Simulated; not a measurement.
# Where in k electrons pass: Σ5(210) grain boundary in fcc Pt with Ag (substitutional)

Electrons pass Σ5(210) grain boundary in fcc Pt with Ag (substitutional) along the stacking direction (PBE). Each point is one wave vector in the plane, which is kept on the way through; one spin is counted, at the Fermi level. The mesh has 18 × 18 points. Spin–orbit coupling is left out. The cell repeats in the plane, so there is one such atom to every 17 Å².

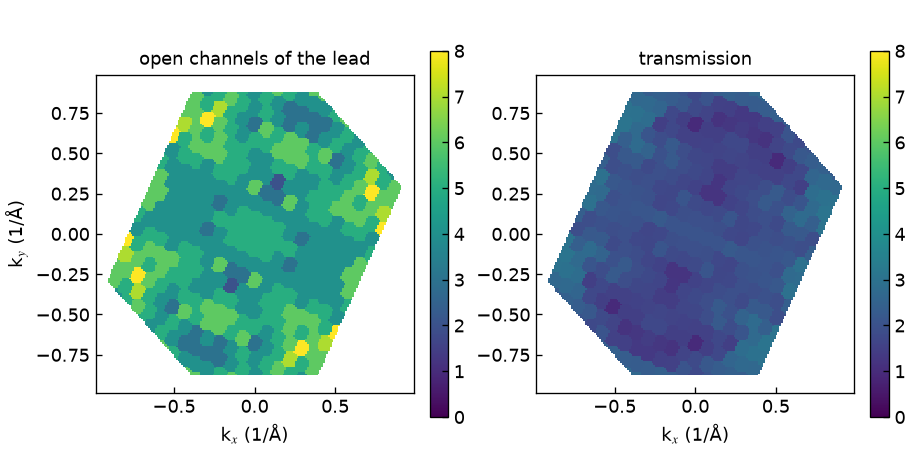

Averaged over the zone the lead offers 4.76 channels a cell and 2.0 pass, 41 %.

Unless a measurement is named, the values are calculated.

The run (SCF and transmission, PBE, AgPt47, 48 atoms, k-mesh 7×7×1, cutoff 420 eV) took 20 min on 4 threads of Arm Neoverse V1, shared host.
